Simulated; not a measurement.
**SnNH₂F (charge +1): geometry relaxation**

System: SnNH₂F, charge +1, multiplicity 2.
Method: HF/3-21G, UHF.

The geometry was optimised with HF/3-21G. Figures and captions count atoms from 1; the log counts them from 0 in places.

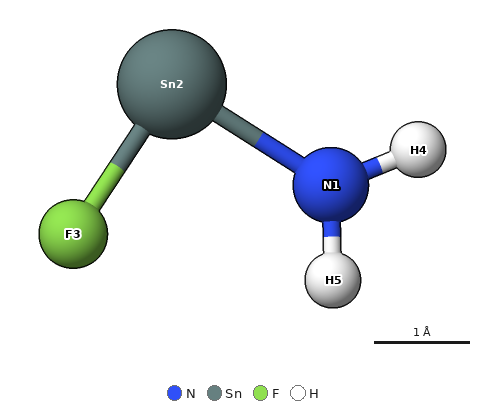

**Figure 1.** The starting structure (ball-and-stick view, seen on its broad side; atoms are numbered from 1 in the order of the input). Sticks mark near contacts. Bond lengths as drawn: F–Sn 1.91 Å, H–N 1.00 to 1.01 Å and N–Sn 1.98 Å.

### Results in brief

- outcome: converged
- total energy: −6150.696678 hartree
- basis functions: 55
- largest force: 0.004 eV/Å
- ⟨S²⟩: 0.761
- SCF solution under orbital rotations: stable
- hardware: 1 thread of Arm Neoverse V2, 112 GiB of memory available, shared host
- wall time: 26 s
- peak memory: 0.17 GiB

### The input
```yaml
crystal:
  periodic: [false, false, false]
  atoms:
    - {symbol: "N", position_ang: [-0.294819, 0.479531, -0.388828]}
    - {symbol: Sn, position_ang: [0.338006, -0.056820, 1.413300]}
    - {symbol: F, position_ang: [0.948959, -1.739571, 0.745963]}
    - {symbol: H, position_ang: [-0.735665, 1.352912, -0.612829]}
    - {symbol: H, position_ang: [-0.206581, -0.109751, -1.199106]}
basis:
  gaussian:
    orbitals: 3-21G.json
total_charge: 1
magnetization:
  spin_polarized: true
  initial_magnetization: 1
hamiltonian:
  xc: hf
relax: {}
```

Command:
```bash
dft run in.yaml --threads 1 --pin off --max-ram 3480MiB --events-out events.jsonl --progress --plain --runs-dir runs
```

### What the program printed
```
The last accepted step is kept in runs//last_step.txt (removed where the run ends without a failure and the disk answers)
Functional definition: HF
  name "HF"
  exchange = exact_x
  correlation = 0
727 factors; integrals over basis functions are off by at most 3.2e-4 eV
mean field evaluation 1: about -167358.9993 eV, gradient 4.8e1 eV
mean field evaluation 2: about -167359.0094 eV, gradient 4.8e1 eV
mean field evaluation 4: about -167367.4255 eV, gradient 2.4e0 eV
mean field evaluation 8: about -167367.5219 eV, gradient 1.4e-1 eV
mean field evaluation 16: about -167367.4167 eV, gradient 2.2e0 eV
mean field evaluation 32: about -167367.2041 eV, gradient 8.8e0 eV
mean field evaluation 64: about -167368.1101 eV, gradient 7.4e-2 eV
mean field evaluation 96: about -167361.9763 eV, gradient 5.3e0 eV
mean field evaluation 128: about -167361.7235 eV, gradient 7.1e0 eV
mean field evaluation 160: about -167363.7443 eV, gradient 5.3e0 eV
mean field evaluation 192: about -167362.0016 eV, gradient 4.1e0 eV
mean field evaluation 224: about -167367.6993 eV, gradient 1.8e0 eV
mean field evaluation 256: about -167367.5070 eV, gradient 4.2e-1 eV
mean field -167368.11293053 eV, -6150.6647040154 hartree, gradient 1.3e-6 eV, S^2 0.758212; 1 other end points of the search recorded, 0 dependent functions left out
the calculation of the forces begins
reference -167368.11293053 eV, -6150.6647040154 hartree; 34, 33 occupied and 21, 22 virtual orbitals, 727 factors
relax step   1: F+E_penalty+E_count = -167368.11293053 eV  Δ(F+E_penalty+E_count) = +0.000e0 eV  max|allowed force component| = 5.465e0 eV/Å  Δτ_max = 0.0000 Å  (359 SCF iters, accepted)
these checks for a lower state are left out or cut short: starts, cluster_reference, orbital_swaps, neighbouring_geometries, increment
727 factors; integrals over basis functions are off by at most 3.1e-4 eV
mean field -167368.90186920 eV, -6150.6936969766 hartree, gradient 2.5e-5 eV, S^2 0.760081; 1 other end points of the search recorded, 0 dependent functions left out
the calculation of the forces begins
reference -167368.90186920 eV, -6150.6936969766 hartree; 34, 33 occupied and 21, 22 virtual orbitals, 727 factors
relax step   2: F+E_penalty+E_count = -167368.90186920 eV  Δ(F+E_penalty+E_count) = -7.889e-1 eV  max|allowed force component| = 8.547e-1 eV/Å  Δτ_max = 0.1938 Å  (72 SCF iters, accepted)
these checks for a lower state are left out or cut short: starts, cluster_reference, orbital_swaps, neighbouring_geometries, increment
727 factors; integrals over basis functions are off by at most 3.1e-4 eV
mean field -167368.97028289 eV, -6150.6962111334 hartree, gradient 2.9e-5 eV, S^2 0.760892; 0 other end points of the search recorded, 0 dependent functions left out
the calculation of the forces begins
reference -167368.97028289 eV, -6150.6962111334 hartree; 34, 33 occupied and 21, 22 virtual orbitals, 727 factors
relax step   3: F+E_penalty+E_count = -167368.97028289 eV  Δ(F+E_penalty+E_count) = -6.841e-2 eV  max|allowed force component| = 2.459e-1 eV/Å  Δτ_max = 0.0809 Å  (40 SCF iters, accepted)
these checks for a lower state are left out or cut short: starts, cluster_reference, orbital_swaps, neighbouring_geometries, increment
727 factors; integrals over basis functions are off by at most 3.1e-4 eV
mean field -167368.97912775 eV, -6150.6965361763 hartree, gradient 2.6e-5 eV, S^2 0.760912; 0 other end points of the search recorded, 0 dependent functions left out
the calculation of the forces begins
reference -167368.97912775 eV, -6150.6965361763 hartree; 34, 33 occupied and 21, 22 virtual orbitals, 727 factors
relax step   4: F+E_penalty+E_count = -167368.97912775 eV  Δ(F+E_penalty+E_count) = -8.845e-3 eV  max|allowed force component| = 1.512e-1 eV/Å  Δτ_max = 0.0938 Å  (41 SCF iters, accepted)
these checks for a lower state are left out or cut short: starts, cluster_reference, orbital_swaps, neighbouring_geometries, increment
727 factors; integrals over basis functions are off by at most 3.1e-4 eV
mean field evaluation 288: about -167368.9802 eV, gradient 1.7e-5 eV
mean field -167368.98021761 eV, -6150.6965762279 hartree, gradient 2.4e-5 eV, S^2 0.760967; 0 other end points of the search recorded, 0 dependent functions left out
the calculation of the forces begins
reference -167368.98021761 eV, -6150.6965762279 hartree; 34, 33 occupied and 21, 22 virtual orbitals, 727 factors
relax step   5: F+E_penalty+E_count = -167368.98021761 eV  Δ(F+E_penalty+E_count) = -1.090e-3 eV  max|allowed force component| = 1.815e-1 eV/Å  Δτ_max = 0.0418 Å  (45 SCF iters, accepted)
these checks for a lower state are left out or cut short: starts, cluster_reference, orbital_swaps, neighbouring_geometries, increment
727 factors; integrals over basis functions are off by at most 3.2e-4 eV
mean field -167368.98031225 eV, -6150.6965797057 hartree, gradient 2.4e-5 eV, S^2 0.760813; 0 other end points of the search recorded, 0 dependent functions left out
the calculation of the forces begins
reference -167368.98031225 eV, -6150.6965797057 hartree; 34, 33 occupied and 21, 22 virtual orbitals, 727 factors
relax step   6: F+E_penalty+E_count = -167368.98031225 eV  Δ(F+E_penalty+E_count) = -9.463e-5 eV  max|allowed force component| = 4.103e-1 eV/Å  Δτ_max = 0.0178 Å  (36 SCF iters, accepted)
these checks for a lower state are left out or cut short: starts, cluster_reference, orbital_swaps, neighbouring_geometries, increment
727 factors; integrals over basis functions are off by at most 3.1e-4 eV
mean field -167368.98297505 eV, -6150.6966775619 hartree, gradient 2.8e-5 eV, S^2 0.760840; 0 other end points of the search recorded, 0 dependent functions left out
the calculation of the forces begins
reference -167368.98297505 eV, -6150.6966775619 hartree; 34, 33 occupied and 21, 22 virtual orbitals, 727 factors
relax step   7: F+E_penalty+E_count = -167368.98297505 eV  Δ(F+E_penalty+E_count) = -2.663e-3 eV  max|allowed force component| = 1.041e-2 eV/Å  Δτ_max = 0.0116 Å  (36 SCF iters, accepted)
these checks for a lower state are left out or cut short: starts, cluster_reference, orbital_swaps, neighbouring_geometries, increment
727 factors; integrals over basis functions are off by at most 3.1e-4 eV
mean field -167368.98297849 eV, -6150.6966776884 hartree, gradient 2.7e-5 eV, S^2 0.760838; 0 other end points of the search recorded, 0 dependent functions left out
the calculation of the forces begins
reference -167368.98297849 eV, -6150.6966776884 hartree; 34, 33 occupied and 21, 22 virtual orbitals, 727 factors
relax step   8: F+E_penalty+E_count = -167368.98297849 eV  Δ(F+E_penalty+E_count) = -3.442e-6 eV  max|allowed force component| = 3.354e-3 eV/Å  Δτ_max = 0.0012 Å  (34 SCF iters, accepted)
727 factors; integrals over basis functions are off by at most 3.1e-4 eV
mean field evaluation 320: about -167367.4011 eV, gradient 3.0e0 eV
mean field evaluation 352: about -167364.7636 eV, gradient 6.7e0 eV
mean field evaluation 384: about -167366.3626 eV, gradient 1.6e0 eV
mean field evaluation 416: about -167360.3886 eV, gradient 7.1e0 eV
mean field evaluation 448: about -167365.9932 eV, gradient 1.7e0 eV
```

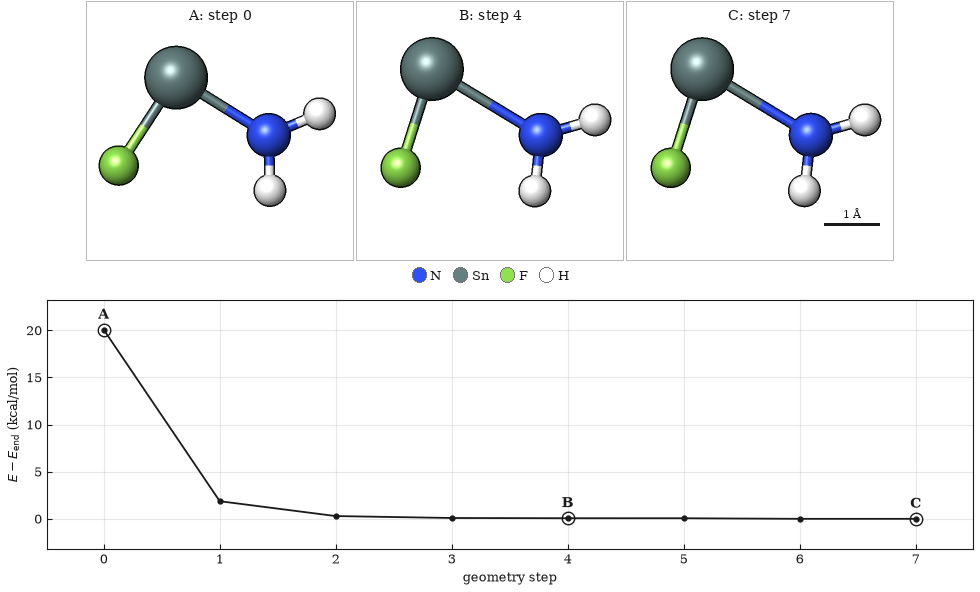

**Figure 2.** Frames of the relaxation (ball-and-stick view, seen on its broad side) above the curves, on which the letters mark them (the first geometry is step 0 here and step 1 in the log).

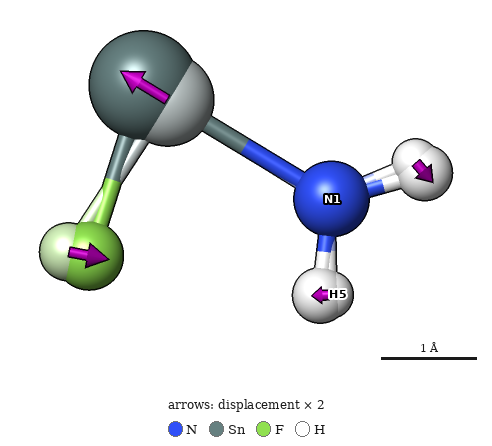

**Figure 3.** Start (faint) and end (solid) with the displacements as pink arrows, magnified 2 times (ball-and-stick view, seen on its broad side). The two geometries are laid on each other by the best rigid fit. The atom that moves furthest after the best rigid fit is Sn2 (0.30 Å). By element the largest moves are Sn 0.30 Å, F 0.22 Å, H 0.15 Å, N 0.04 Å. Distances before and after: N1–Sn2 1.984 → 2.312 Å, Sn2–F3 1.911 → 1.884 Å, N1–H5 1.006 → 1.022 Å, N1–H4 1.004 → 1.019 Å. Among the angles that change: N1–Sn2–F3 91.3° → 76.5°, Sn2–N1–H5 123.1° → 114.5°, Sn2–N1–H4 125.3° → 133.2°. The energy falls by 20.1 kcal/mol in 7 geometry steps. The largest force component goes from 5.5 to 0.0034 eV/Å. (Atoms are counted from 1 in the order of the input.)

```
mean field -167368.98297849 eV, -6150.6966776884 hartree, gradient 2.7e-5 eV, S^2 0.760838; 3 other end points of the search recorded, 0 dependent functions left out
the calculation of the forces begins
reference -167368.98297849 eV, -6150.6966776884 hartree; 34, 33 occupied and 21, 22 virtual orbitals, 727 factors
Total energy: -167368.98297849 eV, -6150.6966776884 hartree
Atom 0 at    -0.312580     0.508819    -0.408842 Å, force     0.000720     0.001112     0.001517 eV/Å
Atom 1 at     0.433282    -0.138073     1.681848 Å, force    -0.000301    -0.001359    -0.003354 eV/Å
Atom 2 at     0.857796    -1.612692     0.587988 Å, force    -0.000400     0.001620     0.001483 eV/Å
Atom 3 at    -0.766681     1.351648    -0.757035 Å, force    -0.000160    -0.000234     0.000577 eV/Å
Atom 4 at    -0.161917    -0.183400    -1.145459 Å, force     0.000140    -0.001138    -0.000223 eV/Å
Dipole moment:    -0.458211     0.789166    -0.476311 e Å
```

### Trajectory as extended XYZ (Å, eV, eV/Å), 8 frames, from step=1 to step=8
```
5
Properties=species:S:1:pos:R:3:forces:R:3 step=1 energy=-167368.11293
N    -0.2948    0.4795   -0.3888   -1.2495   0.7459  -4.2076
Sn    0.3380   -0.0568    1.4133    2.0752  -1.9747   5.4646
F     0.9490   -1.7396    0.7460   -0.4589   0.9456  -0.1570
H    -0.7357    1.3529   -0.6128   -0.3874   0.7496  -0.2332
H    -0.2066   -0.1098   -1.1991    0.0205  -0.4665  -0.8668
5
Properties=species:S:1:pos:R:3:forces:R:3 step=2 energy=-167368.90187
N    -0.3002    0.4695   -0.4350   -0.2644   0.3100  -0.5715
Sn    0.3935   -0.0922    1.5956    0.5187  -0.8547   0.6185
F     0.9183   -1.6901    0.7071   -0.2330   0.6214   0.2129
H    -0.7460    1.3588   -0.6479   -0.0797   0.0966  -0.1686
H    -0.2157   -0.1196   -1.2613    0.0583  -0.1732  -0.0913
5
Properties=species:S:1:pos:R:3:forces:R:3 step=3 energy=-167368.97028
N    -0.3162    0.5013   -0.4366   -0.0446   0.0573  -0.1255
Sn    0.4257   -0.1342    1.6567    0.0878  -0.1858   0.0274
F     0.9071   -1.6770    0.6819   -0.1057   0.2459   0.0217
H    -0.7680    1.3761   -0.7169    0.0738  -0.1705   0.0037
H    -0.1988   -0.1399   -1.2266   -0.0112   0.0531   0.0728
5
Properties=species:S:1:pos:R:3:forces:R:3 step=4 energy=-167368.97913
N    -0.3010    0.4985   -0.4220   -0.1512   0.1447  -0.0704
Sn    0.4315   -0.1347    1.6847    0.0022  -0.0102  -0.0828
F     0.8667   -1.6226    0.6170    0.0177  -0.0400   0.0114
H    -0.7679    1.3542   -0.7318    0.0914  -0.1333   0.0097
H    -0.1794   -0.1691   -1.1895    0.0398   0.0388   0.1321
5
Properties=species:S:1:pos:R:3:forces:R:3 step=5 energy=-167368.98022
N    -0.3299    0.4993   -0.4049    0.0616   0.1492  -0.1815
Sn    0.4357   -0.1404    1.6867   -0.0508   0.0207  -0.0232
F     0.8618   -1.6110    0.5905    0.0202  -0.0368  -0.0127
H    -0.7559    1.3587   -0.7606    0.0221  -0.1603   0.0972
H    -0.1619   -0.1803   -1.1533   -0.0532   0.0271   0.1203
5
Properties=species:S:1:pos:R:3:forces:R:3 step=6 energy=-167368.98031
N    -0.3214    0.5096   -0.4167    0.1645  -0.0842   0.4103
Sn    0.4320   -0.1406    1.6812   -0.0298   0.0284  -0.0369
F     0.8651   -1.6159    0.5927   -0.0102   0.0135  -0.0208
H    -0.7614    1.3577   -0.7555   -0.1019   0.1236  -0.1442
H    -0.1645   -0.1844   -1.1433   -0.0226  -0.0814  -0.2083
5
Properties=species:S:1:pos:R:3:forces:R:3 step=7 energy=-167368.98297
N    -0.3128    0.5091   -0.4090    0.0047  -0.0104   0.0003
Sn    0.4330   -0.1383    1.6818    0.0005  -0.0033  -0.0051
F     0.8587   -1.6132    0.5886   -0.0027   0.0067   0.0022
H    -0.7664    1.3521   -0.7572   -0.0021   0.0041  -0.0004
H    -0.1627   -0.1833   -1.1458   -0.0004   0.0029   0.0030
5
Properties=species:S:1:pos:R:3:forces:R:3 step=8 energy=-167368.98298
N    -0.3126    0.5088   -0.4088    0.0007   0.0011   0.0015
Sn    0.4333   -0.1381    1.6818   -0.0003  -0.0014  -0.0034
F     0.8578   -1.6127    0.5880   -0.0004   0.0016   0.0015
H    -0.7667    1.3516   -0.7570   -0.0002  -0.0002   0.0006
H    -0.1619   -0.1834   -1.1455    0.0001  -0.0011  -0.0002
```

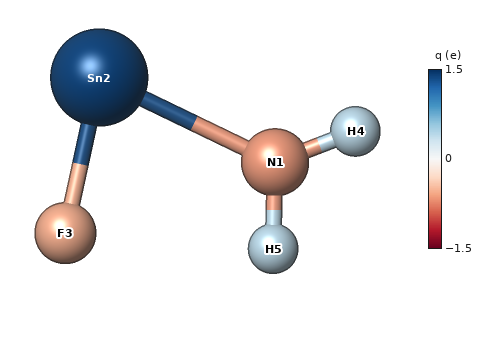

**Figure 4.** Mulliken charges, as the colour of each atom (ball-and-stick view, seen on its broad side; atoms are numbered from 1 in the order of the input; Mulliken charges depend strongly on the basis). By element: N −0.66, Sn +1.39, F −0.56 and H +0.41 to +0.42 e.
